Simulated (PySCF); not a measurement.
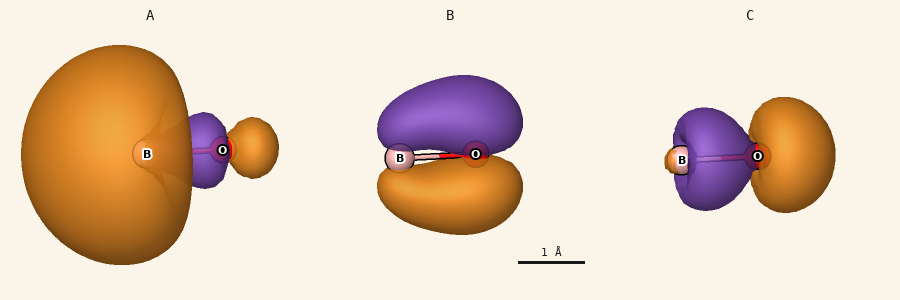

Figure. BO (doublet). Three frontier β-spin orbitals, each drawn at the value that holds 80 % of its norm (orange and purple are the two phases), in no order; of a degenerate pair one member is drawn.

Computed with PBE0/def2-TZVP, non-relativistic Hamiltonian with scalar-relativistic core potentials where named, at a bond length of 1.203 Å (PySCF 2.14.0).

Name the orbitals and rank them from lowest to highest energy.

Orbital C: σ, occupied in this spin, −12.31 eV; mainly on O (80 %).
Orbital B: π, occupied in this spin, −10.67 eV; mainly on O (75 %).
Orbital A: σ, empty in this spin, −4.37 eV; mainly on B (95 %).
